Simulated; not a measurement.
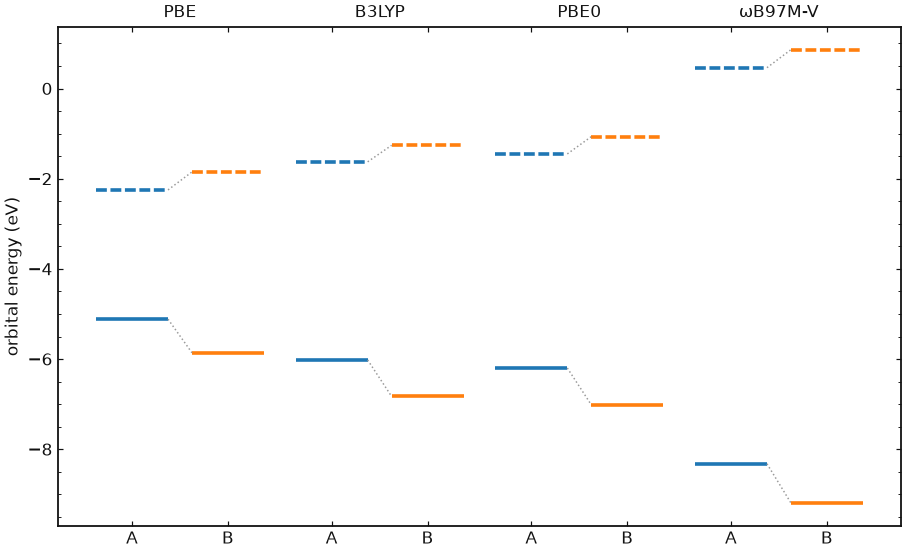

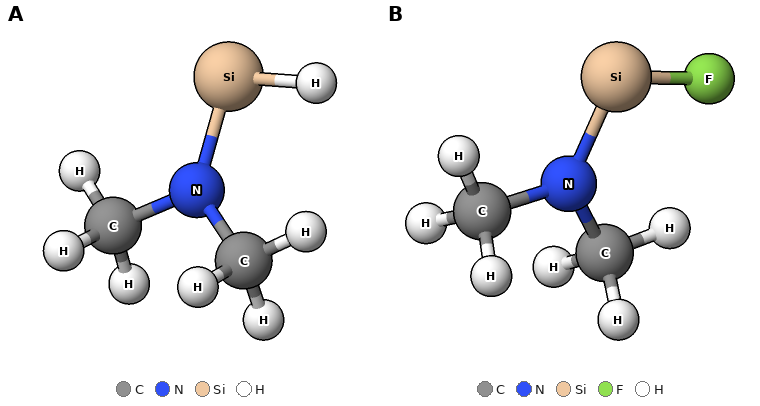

One change: A, C₂H₇NSi (SMILES CN(C)[SiH]), becomes B, C₂H₆FNSi (SMILES CN(C)[Si]F). H on Si is replaced by F. HOMO (solid) and LUMO (dashed) computed in def2-TZVPP at PBE0-D4/def2-TZVP geometries, both minima by their frequencies, gas phase. Empty levels above zero depend strongly on the basis.

Question: What does the change do to HOMO and LUMO?

Answer: PBE: the HOMO falls by 0.75 eV, the LUMO rises by 0.40 eV, and the separation goes from 2.87 to 4.01 eV. B3LYP: the HOMO falls by 0.81 eV, the LUMO rises by 0.37 eV, and the separation goes from 4.39 to 5.57 eV. PBE0: the HOMO falls by 0.82 eV, the LUMO rises by 0.38 eV, and the separation goes from 4.75 to 5.95 eV. ωB97M-V: the HOMO falls by 0.87 eV, the LUMO rises by 0.40 eV, and the separation goes from 8.78 to 10.05 eV.

Question: Do the functionals agree on the effect?

Answer: They agree on the direction for both levels; the HOMO shift lies between −0.87 and −0.75 eV and the LUMO shift between 0.37 and 0.40 eV, while the separations themselves differ by up to 6.0 eV between functionals.

Note: one conformer of each flexible molecule.
